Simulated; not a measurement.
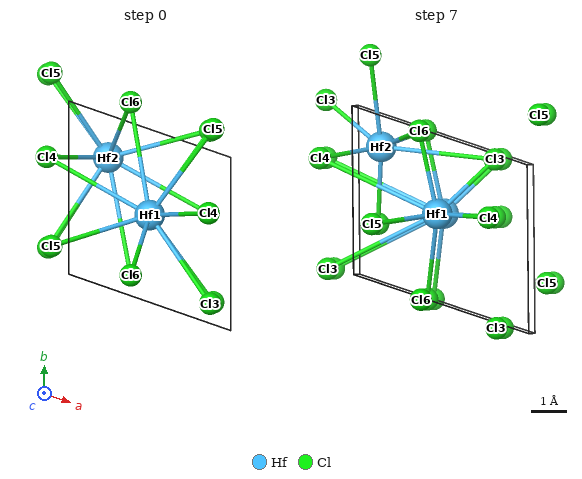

The structure of solid HfCl$_{2}$ (built on the cubic Laves (C15)_227 type) (coarse preliminary run) before (left) and after (right) a relaxation, at one scale.

Style: ball-and-stick. Shown: the cell of the calculation, reduced to other axes, along the c axis. Lengths and directions refer to the drawn axes.

Computed with DFT PBE, scalar-relativistic, plane waves, PAW. Set-up: plane-wave cutoff 420 eV; k-point mesh 6 × 6 × 6; occupations gaussian; smearing width 0.1 eV; no spin polarisation; cell and atoms relaxed; force threshold 0.015 eV/Å; at most 120 steps.

### Describe what moved and what it gained.

The run was cut off at its time limit before the relaxation converged, so the last structure is only a point on the way. Cl5 moves most relative to the cell: 1.22 Å along [1 1 1]. By element the largest moves are Cl 1.22 Å, Hf 0.66 Å. The volume changes by +4.3 %, with a 5.609 → 6.039 Å (+7.7 %), b 5.683 → 5.604 Å (−1.4 %), c 5.707 → 5.810 Å (+1.8 %), α 118.9° → 120.1°, β 118.6° → 120.1°, γ 91.2° → 90.7°. Some distances before and after: Hf2–Cl5 3.359 → 4.994 Å, Hf2–Cl6 3.446 → 4.620 Å, Hf1–Cl6 3.366 → 4.529 Å, Hf1–Cl5 3.461 → 4.465 Å. Among the angles between lasting bonds that change: Cl5–Hf2–Cl5 121.0° → 171.3°, Hf2–Cl5–Hf2 121.0° → 171.3°, Hf1–Cl5–Hf2 63.5° → 104.4°. The space group stays P1 (No. 1). The energy falls by 1352 meV per atom in 7 geometry steps. Largest force component: 0.76 eV/Å at the start, 0.6 eV/Å at the end. Pressure: −1.63 GPa at the start and 1.23 GPa at the end. Cost: 14 min on 1 thread of Intel(R) Xeon(R) Platinum 8259CL CPU @ 2.50GHz (Skylake/Cascade Lake) (shared host), peak memory 0.79 GiB.
